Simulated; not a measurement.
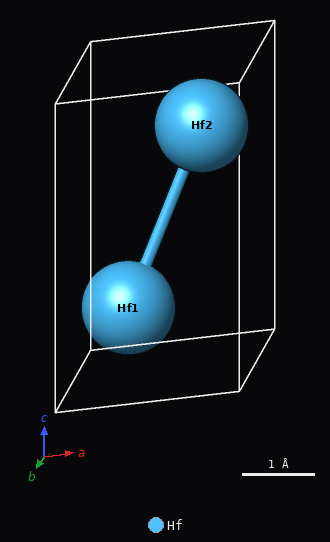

*The structure as given in the input (ball-and-stick view of the cell of the calculation, seen at an oblique angle; atoms are numbered from 1 in the order of the input).*

## Single-point calculation, with input and output: Hf

Hf (P6₃/mmc, 2 atoms in the cell), computed with DFT, LDA, all-electron LAPW, scalar-relativistic, no spin polarisation.

It belongs to a series of runs on one base structure; here: volume scaled by 0.72, LAPW. Figures and captions count atoms from 1; the log counts them from 0 in places.

### Log
```
Hf: projections on atomic orbitals take those of the free atom 1s2 2s2 2p6 3s2 3p6 3d10 4s2 4p6 4d10 4f14 5s2 5p6 5d2 6s2, of charge +0.00 (hamiltonian.pseudopotentials.projection_atoms)
LAPW: plane waves up to 8.860 Å⁻¹, error target 1.0e-3 eV per atom; small_component_spin mean_spin; Hf in spheres of 1.374 Å, 42 of its electrons in bands, Dirac shells [] (how accurate: hamiltonian.pseudopotentials.lapw.basis_error, Limitations)
Engine: dft, x86_64-unknown-linux-gnu
Pseudopotentials: kind: all_electron
Pseudopotential: Hf, LAPW, valence charge 42, lapw/all_electron/scalar/gaussian/Hf, Koelling and Harmon's equation, gaussian nucleus
Functional definition: SPW92
  exchange = slater_x
  correlation = pw_c
Crystal: 2 atoms, lattice volume = 29.994 Å³
Basis set: ecut = 299.0915338209556 eV, 337 PW (Γ), exchange–correlation at level 2
Bands: 51, of which v1, the nominal top of the filled ones, is band 42 counted from 1 (41 counted from 0)
Symmetry: 24 space group operations
Space group: P63/mmc (ITA 194), of the structure as read, at distance tolerance 3.1e-5 Å
k-points: 135 of 1800
Non-local potential: Hf, projectors of the file, none
Initial density: superposition of atomic densities (chi_scale 0.1, normalization cell)
Initial wavefunctions: plane waves of lowest kinetic energy (no species holds an atomic orbital)
Functional: x = slater, c = lda
iter 1 solved again at ethr=1.17e-4 eV; its pass at ethr=1.00e-1 eV (dr2=9.83e-2 eV) is discarded
SCF iter   1: F=—  HF=-820010.240763 eV  |F-HF|=—  |Δ(HF+E_count)|=         —  Δρ=2.21e-2  dr2=9.86e-2  ethr=1.17e-4  ⟨swp⟩=3.0  Hψ=42768  notcnv=0
preconditioner: auto → Kerker (q_TF=auto, 3.239 Å⁻¹)  [metal: Δε(μ)=0.035 eV  Ē_g=19.984 eV  σ=0.080 eV  W_gap=0.11  n_scr=22 (ndim 8)  ℏωp=47.0 eV  f_vac=0.000  D(μ)=1.32/eV (n_scr^D=10)]
SCF iter   2: F=—  HF=-820010.028256 eV  |F-HF|=—  |Δ(HF+E_count)|=   2.13e-1  Δρ=1.26e-2  dr2=3.85e-2  ethr=1.17e-4  ⟨swp⟩=2.0  Hψ=21093  notcnv=0
SCF iter   3: F=—  HF=-820009.922204 eV  |F-HF|=—  |Δ(HF+E_count)|=   1.06e-1  Δρ=1.13e-2  dr2=3.02e-2  ethr=4.58e-5  ⟨swp⟩=2.0  Hψ=20619  notcnv=0
SCF iter   4: F=—  HF=-820009.912115 eV  |F-HF|=—  |Δ(HF+E_count)|=   1.01e-2  Δρ=5.28e-3  dr2=7.39e-3  ethr=3.59e-5  ⟨swp⟩=2.0  Hψ=20552  notcnv=0
iter 5 solved again at ethr=2.55e-7 eV; its pass at ethr=8.80e-6 eV (dr2=2.14e-4 eV) is discarded
SCF iter   5: F=—  HF=-820009.910771 eV  |F-HF|=—  |Δ(HF+E_count)|=   1.34e-3  Δρ=8.50e-4  dr2=2.14e-4  ethr=2.55e-7  ⟨swp⟩=2.0  Hψ=34756  notcnv=0
SCF iter   6: F=—  HF=-820009.910751 eV  |F-HF|=—  |Δ(HF+E_count)|=   2.02e-5  Δρ=2.75e-4  dr2=2.13e-5  ethr=2.55e-7  ⟨swp⟩=2.0  Hψ=20618  notcnv=0
SCF iter   7: F=—  HF=-820009.910750 eV  |F-HF|=—  |Δ(HF+E_count)|=   7.23e-7  Δρ=6.56e-5  dr2=1.49e-6  ethr=2.53e-8  ⟨swp⟩=2.0  Hψ=20618  notcnv=0
SCF iter   8: F=-820009.910750 eV  HF=-820009.910750 eV  |F-HF|=5.98e-8  |Δ(HF+E_count)|=   1.94e-7  Δρ=1.64e-5  dr2=7.00e-8  ethr=1.77e-9  ⟨swp⟩=2.0  Hψ=20618  notcnv=0
SCF 1 converged in 8 iterations: F = -820009.910750 eV  dr2 = 7.00e-8
SCF converged after 8 iterations
Free energy (F): -820009.910750 eV
Harris-Foulkes:  -820009.910750 eV  (|F-HF|=5.98e-8)
Internal energy: -820009.881968 eV  (E = F + TS)
E sigma→0 (E₀):  -820009.896359 eV
Entropy (-TS):   -0.028782 eV (-14.391 meV/atom)
Fermi energy:    30.469981 eV
--- Per-component energies (eV) ---
  E_band       = -6836.931417
  E_kinetic    = 912212.140395
  E_xc         = -16349.457278
  E_electrostatic = -1715872.565085  (all electrons and nuclei)
  E_smearing   = -0.028782  (= −TS)
  E_closure    = 0.000000  (closes the sum)
  E_atoms      = -819995.551915  (free atoms, spherical and without spin; not in F)
  Σ components = -820009.910750   (vs F -820009.910750, Δ=0.00e0)
  Basis errors (estimates in eV, not in F): energy 2.4e-4 per atom: plane waves 2.0e-4 (9.9e-5 summed), levels above the bands 4.2e-73, relativity 1.0e-8, radial functions 4.1e-5, core shells 1.0e-7; eigenvalues (radial functions only) 1.8e-6; not estimated: angular momenta, meshes, grids; target (lapw.basis_error) 1.0e-3; muffin-tin radii Hf 1.374 Å
--- Forces (eV/Å), atoms counted from 1 ---
  atom   1  Hf    -0.00000000     0.00000000     0.00000000
  atom   2  Hf     0.00000000    -0.00000000     0.00000000
  max |Σ_I F_I| component: 0.00e0 eV/Å
--- Stress (GPa, compression-positive) ---
       67.675075       0.000000       0.000000
        0.000000      67.675075       0.000000
        0.000000       0.000000      67.625598
  P = ⅓ Tr σ = 67.6586 GPa (676.586 kbar)
--- Band table (eV; the first three rows and the last of 135) ---
  k-point 0: bands = ["-341.2483", "-341.2483", "-341.2341", "-341.2341", "-341.2341", "-341.2341", "-169.6140", "-169.6140", "-169.6140", "-169.6140", "-169.6045", "-169.6045", "-169.5970", "-169.5970", "-169.5970", "-169.5970", "-30.8890", "-30.5710", "-1.0784", "1.3937", "1.3937", "1.5899", "1.7051", "1.7051", "19.3034", "19.3160", "19.3245", "19.4118", "19.4118", "19.4528", "19.4528", "19.4584", "19.4584", "19.4807", "19.5561", "19.5561", "19.6153", "19.6221", "22.1394", "25.3727", "31.1985", "31.6765", "31.6765", "32.8114", "32.8114", "33.0894", "34.5077", "34.5077", "38.2809", "38.2809", "43.3954"]
  k-point 1: bands = ["-341.2483", "-341.2483", "-341.2341", "-341.2341", "-341.2341", "-341.2341", "-169.6140", "-169.6140", "-169.6140", "-169.6140", "-169.6045", "-169.6045", "-169.5970", "-169.5970", "-169.5970", "-169.5970", "-30.8772", "-30.5834", "-0.9901", "1.4053", "1.4053", "1.4707", "1.6930", "1.6930", "19.2911", "19.3205", "19.3347", "19.4022", "19.4022", "19.4437", "19.4437", "19.4739", "19.4739", "19.4766", "19.5608", "19.5608", "19.6155", "19.6219", "22.3647", "25.3949", "31.0624", "31.6036", "31.6036", "32.6690", "32.6690", "32.6699", "34.7997", "34.7997", "38.3574", "38.3574", "42.9752"]
  k-point 2: bands = ["-341.2483", "-341.2483", "-341.2341", "-341.2341", "-341.2341", "-341.2341", "-169.6140", "-169.6140", "-169.6140", "-169.6140", "-169.6045", "-169.6045", "-169.5970", "-169.5970", "-169.5970", "-169.5970", "-30.8435", "-30.6187", "-0.7342", "1.1412", "1.4385", "1.4385", "1.6587", "1.6587", "19.2817", "19.3100", "19.3625", "19.3901", "19.3901", "19.4238", "19.4238", "19.4646", "19.5027", "19.5027", "19.5676", "19.5676", "19.6163", "19.6211", "22.9897", "25.4085", "30.7251", "31.4929", "31.4929", "31.7092", "32.3265", "32.3265", "35.5419", "35.5419", "38.4205", "38.4205", "42.6682"]
  k-point 134: bands = ["-341.2483", "-341.2483", "-341.2341", "-341.2341", "-341.2341", "-341.2341", "-169.6140", "-169.6140", "-169.6140", "-169.6140", "-169.6045", "-169.6045", "-169.5969", "-169.5969", "-169.5969", "-169.5969", "-30.4491", "-30.4491", "-0.5232", "-0.5232", "-0.0574", "-0.0574", "1.1374", "1.1374", "19.3832", "19.3832", "19.4139", "19.4139", "19.4374", "19.4374", "19.4501", "19.4501", "19.4626", "19.4626", "19.4953", "19.4953", "19.5530", "19.5530", "27.7476", "27.7476", "28.5879", "28.5879", "31.1511", "31.1511", "33.5292", "33.5292", "38.3536", "38.3536", "43.9314", "43.9314", "44.9397"]
--- Löwdin populations: 2 sites ---
  site symbol       q [e]
     0     Hf     71.9815
     1     Hf     71.9815
  spilling = 0.000257 (of n_electrons = 144.000000)
```

### File populations.tsv
```
# site	symbol	l	j	q
# orbitals = lowdin
# n_electrons = 144.000000
# spilling = 0.000257
# projection_atom_Hf: 1s2 2s2 2p6 3s2 3p6 3d10 4s2 4p6 4d10 4f14 5s2 5p6 5d2 6s2
0	Hf	0_1S	-	1.999998
0	Hf	0_2S	-	1.999954
0	Hf	0_3S	-	1.999436
0	Hf	0_4S	-	1.994118
0	Hf	0_5S	-	1.911058
0	Hf	0_6S	-	0.622774
0	Hf	1_2P	-	6.000000
0	Hf	1_3P	-	5.999988
0	Hf	1_4P	-	5.999550
0	Hf	1_5P	-	5.920233
0	Hf	2_3D	-	9.999997
0	Hf	2_4D	-	9.999866
0	Hf	2_5D	-	3.546835
0	Hf	3_4F	-	13.987720
1	Hf	0_1S	-	1.999998
1	Hf	0_2S	-	1.999954
1	Hf	0_3S	-	1.999436
1	Hf	0_4S	-	1.994118
1	Hf	0_5S	-	1.911058
1	Hf	0_6S	-	0.622774
1	Hf	1_2P	-	6.000000
1	Hf	1_3P	-	5.999988
1	Hf	1_4P	-	5.999550
1	Hf	1_5P	-	5.920233
1	Hf	2_3D	-	9.999997
1	Hf	2_4D	-	9.999866
1	Hf	2_5D	-	3.546835
1	Hf	3_4F	-	13.987720
```

The run was set up as follows.

### The input
```yaml
crystal:
  lattice:
    - [2.7477244712, 0.0, 0.0]
    - [-1.3738622356, 2.3795991947, 0.0]
    - [0.0, 0.0, 4.5873107833]
  atoms:
    - { symbol: Hf, position: [0.3333333333, 0.6666666667, 0.25] }
    - { symbol: Hf, position: [0.6666666667, 0.3333333333, 0.75] }
kpoints:
  mp_grid: { grid: [15, 15, 8] }
scf:
  occupations: { method: fermi_dirac, width: 0.08 }
hamiltonian:
  xc: lda
  pseudopotentials: { kind: all_electron, lapw: { basis_error: 0.001 } }
output:
  forces: true
  stress: true
  eigenvalues: true
  populations: true
```

Launch command:
```bash
dft run input.yaml --threads 1 --pin off --max-ram 2048MiB --backend cpu --events-out ev --progress --plain --runs-dir out
```

### Summary

```json
{"quantity": "outcome", "value": "converged"}
{"quantity": "space group (tolerance 0.01 Å)", "value": "P6₃/mmc (194)"}
{"quantity": "electrons in bands (core shells apart)", "value": "84"}
{"quantity": "free energy", "value": "−820009.9107 eV"}
{"quantity": "Fermi energy", "value": "30.470 eV"}
{"quantity": "pressure", "value": "67.66 GPa"}
{"quantity": "largest force (length of the vector)", "value": "under 0.001 eV/Å"}
{"quantity": "hardware", "value": "1 thread of Intel Xeon (Granite Rapids), 32 GiB of memory available, shared host"}
{"quantity": "wall time", "value": "32 s"}
{"quantity": "peak memory", "value": "0.69 GiB"}
```

### Remarks

Spin–orbit coupling is left out, which matters for Hf. The cell is under a pressure of 68 GPa at this level, so it is not at its equilibrium volume.
